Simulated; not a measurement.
**Al4As3N: the cell at several levels of theory**

Aim: relax Al4As3N, ordered on the wurtzite lattice (Cm) with 8 atoms a cell with PBE and r2SCAN and see how far the functionals disagree on the cell. This is a trial cell built on a prototype, not taken from a measured structure, and it needn't be the compound's ground state.

Code: an electronic-structure code. PAW datasets, plane waves, zero pressure. Simulation only: spin-unpolarised, and no claim that this is the phase found in nature.

### Step 1. The system as given

This is the cell as the run starts from it, not yet at rest; its lengths are not the crystal's.

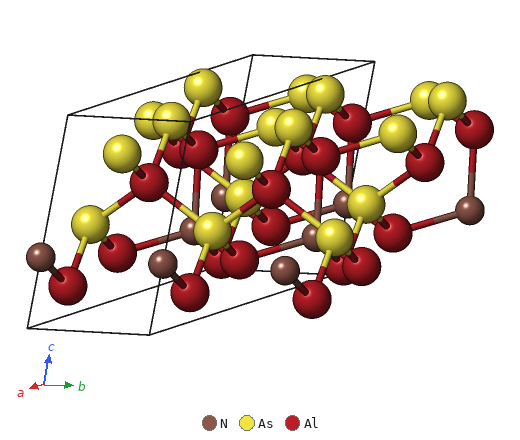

The cell seen slightly off an axis (nitrogen brown, arsenic yellow, aluminium red). 1×2×1 conventional cells are drawn.

Structure file:

```xyz
8
Lattice="6.6689 -1.8039 0.0000 6.6689 1.8039 0.0000 -2.9278 0.0000 5.5207" Properties=species:S:1:pos:R:3 pbc="T T T"
N    -1.9518    0.0000    3.6805
As    9.7593    0.0000    0.4601
Al    0.0000    0.0000    4.7156
Al   11.7112    0.0000    1.4952
As    6.1809    0.0000    0.9201
As    1.6266    0.0000    3.2204
Al    8.1328    0.0000    1.9552
Al    3.5784    0.0000    4.2555
```

### Step 2. Relaxing with PBE

input.yaml reads:

```yaml
crystal:
  lattice:
    - [6.6688601807, -1.8039267211, 0.0]
    - [6.6688601807, 1.8039267211, 0.0]
    - [-2.9277731368, 0.0, 5.5206850879]
  atoms:
    - { symbol: "N", position: [0.0, 0.0, 0.6666666667] }
    - { symbol: As, position: [0.75, 0.75, 0.0833333333] }
    - { symbol: Al, position: [0.1875, 0.1875, 0.8541666667] }
    - { symbol: Al, position: [0.9375, 0.9375, 0.2708333333] }
    - { symbol: As, position: [0.5, 0.5, 0.1666666667] }
    - { symbol: As, position: [0.25, 0.25, 0.5833333333] }
    - { symbol: Al, position: [0.6875, 0.6875, 0.3541666667] }
    - { symbol: Al, position: [0.4375, 0.4375, 0.7708333333] }
kpoints:
  mp_grid: { grid: [6, 6, 4] }
hamiltonian:
  xc: pbe
scf:
  occupations: { method: fermi_dirac, width: 0.02 }
relax:
  f_tol: 0.005
  cell: {}
```

Launch:

```bash
dft run input.yaml --threads 4 --pin off --max-ram 6451MiB --backend cpu --events-out ev --progress --plain --runs-dir out
```

The program printed:

```text
Warning: RAYON_NUM_THREADS=4 ignored (pool sized by the plan → 4); use --threads N
Engine: dft, aarch64-unknown-linux-gnu
Pseudopotentials: kind: paw
Pseudopotential: N, paw, valence charge 5, recommended cutoff 420 eV (normal), N.paw
Pseudopotential: As, paw, valence charge 15, recommended cutoff 420 eV (normal), As.paw
Pseudopotential: Al, paw, valence charge 3, recommended cutoff 420 eV (normal), Al.paw
Functional definition: PBE
  parameter kappa = 0.804
  parameter beta = 0.06672455060314922
  exchange = pbe_x(kappa = kappa, mu = beta*pi^2/3)
  correlation = pbe_c(beta = beta)
Crystal: 8 atoms, lattice volume = 132.829 Å³
Basis set: ecut = 420 eV, 2591 PW (Γ), exchange–correlation on 96×96×90 points (8 copies of the dense FFT grid, shifted against one another)
Bands: 39, of which v1, the nominal top of the filled ones, is band 31 counted from 1 (30 counted from 0)
Symmetry: 2 space group operations
Space group: Cm (ITA 8), of the structure as read, at distance tolerance 5.1e-5 Å
k-points: 47 of 144 (time reversal used)
Non-local potential: N, projectors of the file, l = 0: 2, l = 1: 2, l = 2: 1
Non-local potential: As, projectors of the file, l = 0: 2, l = 1: 2, l = 2: 3, l = 3: 1
Non-local potential: Al, projectors of the file, l = 0: 2, l = 1: 2, l = 2: 1
PAW form: soft (Blöchl's): semilocal exchange-correlation on the pseudo side does not see the compensation charge
PAW one-centre angular grid: N, 110 points (default); XC on 64 Gauss nodes
PAW one-centre angular grid: As, 590 points (default); XC on 64 Gauss nodes
PAW one-centre angular grid: Al, 110 points (default); XC on 64 Gauss nodes
Initial density: superposition of atomic densities (neutral atoms: chi_scale 0, normalization atom), corrected by the library's trained network
Initial wavefunctions: pseudopotential atomic-orbital guess
Functional: x = pbe(κ = 0.804, μ = 0.2195149727645171), c = pbe(β = 0.06672455060314922)
SCF iter   1: F=—  HF=-17101.705950 eV  |F-HF|=—  |Δ(HF+E_count)|=         —  Δρ=1.79e-3  dr2=8.29e-3  ethr=1.77e-3  ⟨swp⟩=7.6  Hψ=8585  notcnv=0  defer=2
preconditioner: auto → Resta (q_TF=auto, 2.403 Å⁻¹)  ε∞=4.5  [insulator: Δε(μ)=1.428 eV  Ē_g=9.700 eV  σ=0.020 eV  W_gap=1.00  n_scr=38 (ndim 8)  ℏωp=18.2 eV  f_vac=0.000  D(μ)=0.00/eV (n_scr^D=0)  ε∞_Penn≈4.5]
SCF iter   2: F=—  HF=-17101.703552 eV  |F-HF|=—  |Δ(HF+E_count)|=   2.40e-3  Δρ=1.02e-3  dr2=1.63e-3  ethr=1.34e-5  ⟨swp⟩=2.2  Hψ=2864  notcnv=0  defer=125
SCF iter   3: F=—  HF=-17101.703421 eV  |F-HF|=—  |Δ(HF+E_count)|=   1.30e-4  Δρ=4.53e-4  dr2=5.92e-4  ethr=2.63e-6  ⟨swp⟩=2.5  Hψ=2854  notcnv=0  defer=125
SCF iter   4: F=—  HF=-17101.703410 eV  |F-HF|=—  |Δ(HF+E_count)|=   1.15e-5  Δρ=1.16e-4  dr2=3.19e-5  ethr=9.54e-7  ⟨swp⟩=2.0  Hψ=2340  notcnv=0  defer=125
SCF iter   5: F=—  HF=-17101.703437 eV  |F-HF|=—  |Δ(HF+E_count)|=   2.69e-5  Δρ=5.66e-5  dr2=5.78e-6  ethr=5.15e-8  ⟨swp⟩=2.0  Hψ=3162  notcnv=0  defer=125
SCF iter   6: F=—  HF=-17101.703432 eV  |F-HF|=—  |Δ(HF+E_count)|=   4.67e-6  Δρ=3.00e-5  dr2=1.49e-6  ethr=9.32e-9  ⟨swp⟩=2.0  Hψ=3162  notcnv=0  defer=125
SCF iter   7: F=-17101.703433 eV  HF=-17101.703433 eV  |F-HF|=4.44e-8  |Δ(HF+E_count)|=   7.02e-7  Δρ=6.36e-6  dr2=7.26e-8  ethr=1.61e-10  ⟨swp⟩=3.0  Hψ=6455  notcnv=0
SCF 1 converged in 7 iterations: F = -17101.703433 eV  dr2 = 7.26e-8
relax step   1: F+E_penalty+E_count = -17101.70343293 eV  Δ(F+E_penalty+E_count) = +0.000e0 eV  max|allowed force component| = 5.212e0 eV/Å  Δτ_max = 0.0000 Å  P = +27.068 GPa  Ω = 132.829 Å³  (7 SCF iters, dr2 threshold 1.00e-7 eV, accepted)
Crystal: 8 atoms, lattice volume = 145.049 Å³
Basis set: ecut = 420 eV, 2821 PW (Γ), exchange–correlation on 96×96×90 points (8 copies of the dense FFT grid, shifted against one another)
Initial density: handed on by an earlier stage of this run
Initial wavefunctions: those handed on with the density
iter 1 solved again at ethr=3.88e-4 eV; its pass at ethr=3.10e-3 eV (dr2=2.40e-1 eV) is discarded
SCF iter   1: F=—  HF=-17105.116162 eV  |F-HF|=—  |Δ(HF+E_count)|=         —  Δρ=1.16e-2  dr2=2.41e-1  ethr=3.88e-4  ⟨swp⟩=2.0  Hψ=9668  notcnv=0
preconditioner: auto → Resta (q_TF=auto, 2.368 Å⁻¹)  ε∞=4.5  [insulator: Δε(μ)=0.520 eV  Ē_g=9.297 eV  σ=0.020 eV  W_gap=1.00  n_scr=38 (ndim 8)  ℏωp=17.4 eV  f_vac=0.011  D(μ)=0.00/eV (n_scr^D=0)  ε∞_Penn≈4.5]
SCF iter   2: F=—  HF=-17105.077499 eV  |F-HF|=—  |Δ(HF+E_count)|=   3.87e-2  Δρ=6.12e-3  dr2=7.19e-2  ethr=3.88e-4  ⟨swp⟩=2.7  Hψ=2619  notcnv=0
SCF iter   3: F=—  HF=-17105.073494 eV  |F-HF|=—  |Δ(HF+E_count)|=   4.00e-3  Δρ=4.05e-3  dr2=2.50e-2  ethr=1.16e-4  ⟨swp⟩=3.1  Hψ=3053  notcnv=0
SCF iter   4: F=—  HF=-17105.070281 eV  |F-HF|=—  |Δ(HF+E_count)|=   3.21e-3  Δρ=7.79e-4  dr2=1.95e-3  ethr=4.03e-5  ⟨swp⟩=2.5  Hψ=3100  notcnv=0  defer=43
SCF iter   5: F=—  HF=-17105.070616 eV  |F-HF|=—  |Δ(HF+E_count)|=   3.36e-4  Δρ=2.15e-4  dr2=1.08e-4  ethr=3.15e-6  ⟨swp⟩=2.0  Hψ=3516  notcnv=0  defer=46
SCF iter   6: F=—  HF=-17105.070744 eV  |F-HF|=—  |Δ(HF+E_count)|=   1.28e-4  Δρ=1.52e-4  dr2=3.91e-5  ethr=1.74e-7  ⟨swp⟩=2.0  Hψ=3245  notcnv=0  defer=46
SCF iter   7: F=—  HF=-17105.070726 eV  |F-HF|=—  |Δ(HF+E_count)|=   1.79e-5  Δρ=3.89e-5  dr2=2.11e-6  ethr=6.31e-8  ⟨swp⟩=2.0  Hψ=3236  notcnv=0  defer=46
SCF iter   8: F=-17105.070729 eV  HF=-17105.070729 eV  |F-HF|=1.53e-7  |Δ(HF+E_count)|=   2.12e-6  Δρ=8.27e-6  dr2=1.42e-7  ethr=1.29e-9  ⟨swp⟩=4.9  Hψ=7035  notcnv=0
SCF 2 converged in 8 iterations: F = -17105.070729 eV  dr2 = 1.42e-7
relax step   2: F+E_penalty+E_count = -17105.07072878 eV  Δ(F+E_penalty+E_count) = -3.367e0 eV  max|allowed force component| = 2.307e0 eV/Å  Δτ_max = 0.1997 Å  P = +9.224 GPa  Ω = 145.049 Å³  energy of the carried Pulay correction = -7.521e-3 eV  (8 SCF iters, dr2 threshold 8.00e-7 eV, accepted)
Crystal: 8 atoms, lattice volume = 157.338 Å³
Basis set: ecut = 420 eV, 3083 PW (Γ), exchange–correlation on 96×96×90 points (8 copies of the dense FFT grid, shifted against one another)
iter 1 solved again at ethr=5.66e-4 eV; its pass at ethr=3.10e-3 eV (dr2=3.51e-1 eV) is discarded
SCF iter   1: F=—  HF=-17105.822546 eV  |F-HF|=—  |Δ(HF+E_count)|=         —  Δρ=1.37e-2  dr2=3.52e-1  ethr=5.66e-4  ⟨swp⟩=1.7  Hψ=11513  notcnv=0
preconditioner: auto → Kerker (q_TF=auto, 2.336 Å⁻¹)  [metal: Δε(μ)=0.040 eV  Ē_g=8.861 eV  σ=0.020 eV  W_gap=0.44  n_scr=38 (ndim 8)  ℏωp=16.7 eV  f_vac=0.012  D(μ)=0.39/eV (n_scr^D=0)]
SCF iter   2: F=—  HF=-17105.780875 eV  |F-HF|=—  |Δ(HF+E_count)|=   4.17e-2  Δρ=8.39e-3  dr2=1.48e-1  ethr=5.66e-4  ⟨swp⟩=2.0  Hψ=2130  notcnv=0
SCF iter   3: F=—  HF=-17105.760242 eV  |F-HF|=—  |Δ(HF+E_count)|=   2.06e-2  Δρ=2.16e-3  dr2=9.31e-3  ethr=2.39e-4  ⟨swp⟩=3.2  Hψ=3046  notcnv=0
SCF iter   4: F=—  HF=-17105.758102 eV  |F-HF|=—  |Δ(HF+E_count)|=   2.14e-3  Δρ=9.73e-4  dr2=1.60e-3  ethr=1.50e-5  ⟨swp⟩=2.7  Hψ=3730  notcnv=0
SCF iter   5: F=—  HF=-17105.758878 eV  |F-HF|=—  |Δ(HF+E_count)|=   7.76e-4  Δρ=2.82e-4  dr2=3.25e-4  ethr=2.58e-6  ⟨swp⟩=2.0  Hψ=3700  notcnv=0  defer=6
SCF iter   6: F=—  HF=-17105.758899 eV  |F-HF|=—  |Δ(HF+E_count)|=   2.07e-5  Δρ=1.60e-4  dr2=7.03e-5  ethr=5.24e-7  ⟨swp⟩=2.0  Hψ=3267  notcnv=0  defer=6
SCF iter   7: F=—  HF=-17105.758917 eV  |F-HF|=—  |Δ(HF+E_count)|=   1.77e-5  Δρ=1.10e-4  dr2=2.53e-5  ethr=1.13e-7  ⟨swp⟩=2.0  Hψ=3267  notcnv=0  defer=6
SCF iter   8: F=—  HF=-17105.758914 eV  |F-HF|=—  |Δ(HF+E_count)|=   2.08e-6  Δρ=2.22e-5  dr2=2.15e-6  ethr=4.08e-8  ⟨swp⟩=2.2  Hψ=2819  notcnv=0  defer=6
SCF iter   9: F=-17105.758914 eV  HF=-17105.758914 eV  |F-HF|=1.91e-7  |Δ(HF+E_count)|=   8.65e-9  Δρ=6.50e-6  dr2=2.63e-7  ethr=1.29e-9  ⟨swp⟩=5.0  Hψ=6883  notcnv=0
SCF 3 converged in 9 iterations: F = -17105.758914 eV  dr2 = 2.63e-7
relax step   3: F+E_penalty+E_count = -17105.75891424 eV  Δ(F+E_penalty+E_count) = -6.882e-1 eV  max|allowed force component| = 9.262e-1 eV/Å  Δτ_max = 0.1746 Å  P = -0.735 GPa  Ω = 157.338 Å³  energy of the carried Pulay correction = -1.445e-2 eV  (9 SCF iters, dr2 threshold 8.00e-7 eV, accepted)
[... from here on, the SCF cycles and remarks between the steps are left out ...]
relax step   4: F+E_penalty+E_count = -17105.91228804 eV  Δ(F+E_penalty+E_count) = -1.534e-1 eV  max|allowed force component| = 4.208e-1 eV/Å  Δτ_max = 0.1292 Å  P = +0.928 GPa  Ω = 153.851 Å³  energy of the carried Pulay correction = -1.254e-2 eV  (7 SCF iters, dr2 threshold 8.00e-7 eV, accepted)
relax step   5: F+E_penalty+E_count = -17105.95148036 eV  Δ(F+E_penalty+E_count) = -3.919e-2 eV  max|allowed force component| = 1.521e-1 eV/Å  Δτ_max = 0.0475 Å  P = -0.171 GPa  Ω = 156.244 Å³  energy of the carried Pulay correction = -1.386e-2 eV  (7 SCF iters, dr2 threshold 8.00e-7 eV, accepted)
relax step   6: F+E_penalty+E_count = -17105.95454621 eV  Δ(F+E_penalty+E_count) = -3.066e-3 eV  max|allowed force component| = 3.735e-2 eV/Å  Δτ_max = 0.0096 Å  P = -0.015 GPa  Ω = 155.956 Å³  energy of the carried Pulay correction = -1.370e-2 eV  (5 SCF iters, dr2 threshold 8.00e-7 eV, accepted)
relax step   7: F+E_penalty+E_count = -17105.95456080 eV  Δ(F+E_penalty+E_count) = -1.459e-5 eV  max|allowed force component| = 4.716e-2 eV/Å  Δτ_max = 0.0080 Å  P = -0.024 GPa  Ω = 156.030 Å³  energy of the carried Pulay correction = -1.374e-2 eV  (5 SCF iters, dr2 threshold 8.72e-8 eV, accepted)
relax step   8: F+E_penalty+E_count = -17105.95480899 eV  Δ(F+E_penalty+E_count) = -2.482e-4 eV  max|allowed force component| = 3.493e-3 eV/Å  Δτ_max = 0.0037 Å  P = +0.002 GPa  Ω = 155.984 Å³  energy of the carried Pulay correction = -1.371e-2 eV  (5 SCF iters, dr2 threshold 1.39e-7 eV, accepted)
relax step   9: F+E_penalty+E_count = -17105.98762052 eV  Δ(F+E_penalty+E_count) = -3.281e-2 eV  max|allowed force component| = 4.366e-3 eV/Å  Δτ_max = 0.0000 Å  P = +0.289 GPa  Ω = 155.984 Å³  stress off target by 3.05e-1 GPa  SCF on the basis re-selected at this cell (its energy is not comparable with the rows above)  (6 SCF iters)
relax step  10: F+E_penalty+E_count = -17105.98786514 eV  Δ(F+E_penalty+E_count) = -2.446e-4 eV  max|allowed force component| = 5.283e-3 eV/Å  Δτ_max = 0.0018 Å  P = +0.058 GPa  Ω = 156.451 Å³  energy of the carried Pulay correction = -2.590e-4 eV  (5 SCF iters, dr2 threshold 2.33e-7 eV, accepted)
relax step  11: F+E_penalty+E_count = -17105.98782591 eV  Δ(F+E_penalty+E_count) = +3.923e-5 eV  max|allowed force component| = 1.205e-3 eV/Å  Δτ_max = 0.0007 Å  P = -0.000 GPa  Ω = 156.566 Å³  energy of the carried Pulay correction = -3.243e-4 eV  (5 SCF iters, dr2 threshold 1.22e-8 eV, accepted)
iter 1 solved again at ethr=6.10e-8 eV; its pass at ethr=3.10e-3 eV (dr2=3.78e-5 eV) is discarded
SCF iter   1: F=—  HF=-17105.988237 eV  |F-HF|=—  |Δ(HF+E_count)|=         —  Δρ=9.59e-6  dr2=2.34e-8  ethr=6.10e-8  ⟨swp⟩=3.0  Hψ=12793  notcnv=0
SCF iter   2: F=—  HF=-17105.988169 eV  |F-HF|=—  |Δ(HF+E_count)|=   6.80e-5  Δρ=4.95e-6  dr2=8.05e-9  ethr=3.78e-11  ⟨swp⟩=3.8  Hψ=4162  notcnv=0
SCF iter   3: F=—  HF=-17105.988169 eV  |F-HF|=—  |Δ(HF+E_count)|=   1.39e-7  Δρ=2.31e-6  dr2=1.83e-9  ethr=1.30e-11  ⟨swp⟩=2.0  Hψ=2349  notcnv=0
SCF iter   4: F=—  HF=-17105.988169 eV  |F-HF|=—  |Δ(HF+E_count)|=   3.38e-8  Δρ=4.29e-7  dr2=3.37e-10  ethr=2.95e-12  ⟨swp⟩=2.0  Hψ=2583  notcnv=0
SCF iter   5: F=-17105.988169 eV  HF=-17105.988169 eV  |F-HF|=4.37e-11  |Δ(HF+E_count)|=  1.09e-11  Δρ=1.66e-7  dr2=5.31e-11  ethr=1.00e-12  ⟨swp⟩=3.0  Hψ=6089  notcnv=0
SCF 12 converged in 5 iterations: F = -17105.988169 eV  dr2 = 5.31e-11
relax step  12: F+E_penalty+E_count = -17105.98816871 eV  Δ(F+E_penalty+E_count) = -3.428e-4 eV  max|allowed force component| = 1.203e-3 eV/Å  Δτ_max = 0.0000 Å  P = +0.000 GPa  Ω = 156.566 Å³  stress off target by 3.49e-3 GPa  SCF on the basis re-selected at this cell (its energy is not comparable with the rows above)  (5 SCF iters)
basis re-selected at this cell: Δ(F+E_penalty+E_count) = -3.428e-4 eV, ΔP = +0.000 GPa vs the last step (what re-selecting the basis moved, of the pressure what is left beyond the Pulay correction that the steps carried, after the strain that the cell walked since its last selection, with what the two solves' SCF thresholds leave and, on support functions, any second-order correction that the steps lacked; it is no measure of the basis error at this ecutwfc). This SCF's stress stands 3.49e-3 GPa from its target on what of the cell is left free (relax.cell.stress_tol is 5.00e-2 GPa) and its largest allowed force component is 1.20e-3 eV/Å (relax.f_tol is 5.00e-3 eV/Å): within both
SCF converged after 5 iterations
Free energy (F): -17105.988169 eV
Harris-Foulkes:  -17105.988169 eV  (|F-HF|=4.37e-11)
Internal energy: -17105.987971 eV  (E = F + TS)
E sigma→0 (E₀):  -17105.988070 eV
Entropy (-TS):   -0.000198 eV (-0.025 meV/atom)
Fermi energy:    7.221436 eV
--- Per-component energies (eV) ---
  E_band       = -768.679672
  E_kinetic    = 532.796899
  E_local      = -6622.413576  (includes V_loc(G=0)·N_el)
  E_nonlocal   = -1925.921458
  E_hartree    = 3508.046095
  E_xc         = -457.308536
  E_vxc        = -430.937057  (∫ρ·V_xc dr)
  E_paw        = -7502.514874  (= ΣΔE_a)
  E_vpaw       = 661.703390  (= ΣTr[D̂ρ^β])
  E_aug_tail   = 0.000109  (compensation charges beyond the density's cutoff)
  E_ewald      = -4638.672630
  E_smearing   = -0.000198  (= −TS)
  E_closure    = 0.000000  (closes the sum)
  Σ components = -17105.988169   (vs F -17105.988169, Δ=0.00e0)
--- Forces (eV/Å), atoms counted from 1 ---
  atom   1  N      0.00089470    -0.00000000     0.00078407
  atom   2  As     0.00023459     0.00000000    -0.00061825
  atom   3  Al     0.00002052    -0.00000000    -0.00074140
  atom   4  Al     0.00111439     0.00000000    -0.00016319
  atom   5  As     0.00021942    -0.00000000     0.00012704
  atom   6  As    -0.00087903     0.00000000    -0.00048116
  atom   7  Al    -0.00088430    -0.00000000     0.00120345
  atom   8  Al    -0.00072218     0.00000000    -0.00011077
  max |Σ_I F_I| component: 1.88e-6 eV/Å
--- Stress (GPa, compression-positive) ---
       -0.001995       0.000000      -0.000047
        0.000000       0.003492       0.000000
       -0.000030       0.000000      -0.000828
  P = ⅓ Tr σ = 0.0002 GPa (0.002 kbar)
--- Relaxed structure (10 steps of the walk, 10 accepted, 2 SCFs on fresh bases) ---
  F+E_penalty+E_count = -17105.98816871 eV   max|allowed force component| = 1.203e-3 eV/Å   (the final SCF, on the basis selected at the relaxed cell)
  cell:  # Å, volume = 156.5659 Å³
    - [7.009523352204884, -1.919324836258073, 0.01632101584527452]
    - [7.009523352204884, 1.919324836258073, 0.01632101584527452]
    - [-3.063820567522632, 3.589779318283374e-17, 5.811623495664848]
  atoms:
    - { symbol: N, position: [0.002120510828793054, 0.002120510828793054, 0.6622994030758673] }
    - { symbol: As, position: [0.7385027810333888, 0.7385027810333888, 0.059081765738740785] }
    - { symbol: Al, position: [0.15965742533841984, 0.15965742533841984, 0.8146045412219663] }
    - { symbol: Al, position: [0.9408206857745782, 0.9408206857745782, 0.32697867322125096] }
    - { symbol: As, position: [0.4944111590042477, 0.4944111590042477, 0.17537016814038786] }
    - { symbol: As, position: [0.26441455914602396, 0.26441455914602396, 0.5942919621779785] }
    - { symbol: Al, position: [0.6874942457501564, 0.6874942457501564, 0.3581423860934024] }
    - { symbol: Al, position: [0.4625786331243925, 0.4625786331243925, 0.7592311003304061] }
```

Run time: 56 s. Hardware: 4 threads of Arm Neoverse V2, shared host; peak memory 0.59 GiB.

The steps:

```csv
step,energy change (meV/atom),largest force (eV/Å),pressure (GPa),volume (Å³/atom)
1,0.0,5.2118,27.07,16.604
2,-420.9,2.3071,9.22,18.131
3,-506.9,0.9262,-0.74,19.667
4,-526.1,0.4208,0.93,19.231
5,-531.0,0.1521,-0.17,19.530
6,-531.4,0.0373,-0.01,19.495
7,-531.4,0.0472,-0.02,19.504
8,-531.4,0.0035,0.00,19.498
9,-535.5,0.0044,0.29,19.498
10,-535.6,0.0053,0.06,19.556
11,-535.5,0.0012,0.00,19.571
12,-535.6,0.0012,0.00,19.571
```

Step 9 solves the same cell on a plane-wave basis chosen anew, so the energy can jump there without a move.

The table lists every geometry solved, with passes on a fresh basis, whose energies don't compare exactly with the rows above.

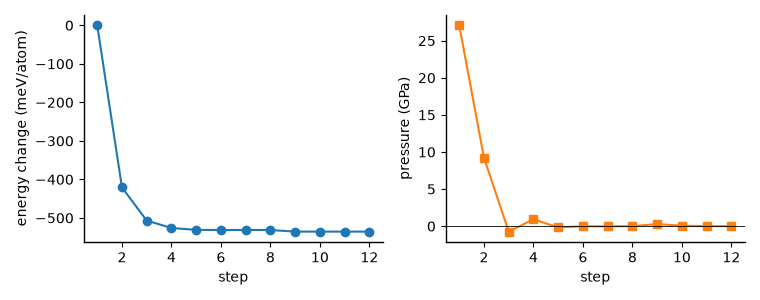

Energy and pressure along the relaxation.

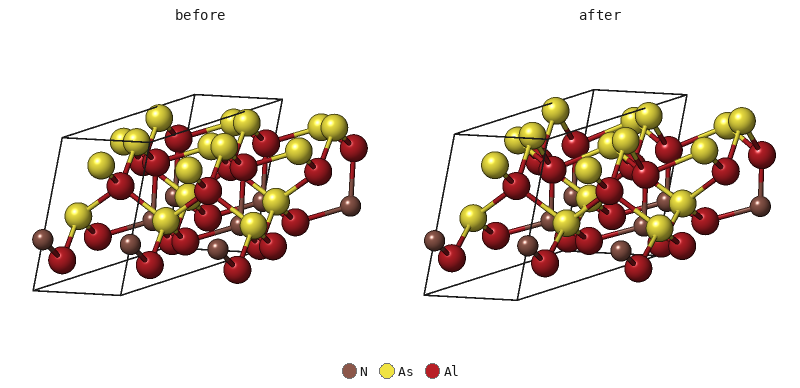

Start and end of the relaxation side by side.

|  | before | after | change |
| --- | --- | --- | --- |
| a (Å) | 13.338 | 14.019 | +5.11 % |
| b (Å) | 3.608 | 3.839 | +6.40 % |
| c (Å) | 6.249 | 6.570 | +5.13 % |
| β (°) | 117.938 | 117.664 | -0.23 % |
| volume (Å³/atom) | 16.604 | 19.571 | +17.87 % |
| shortest distance (Å) | 2.209 | 1.956 | -11.46 % |
| space group | Cm | Cm | same |

[end of part 1 of 2]
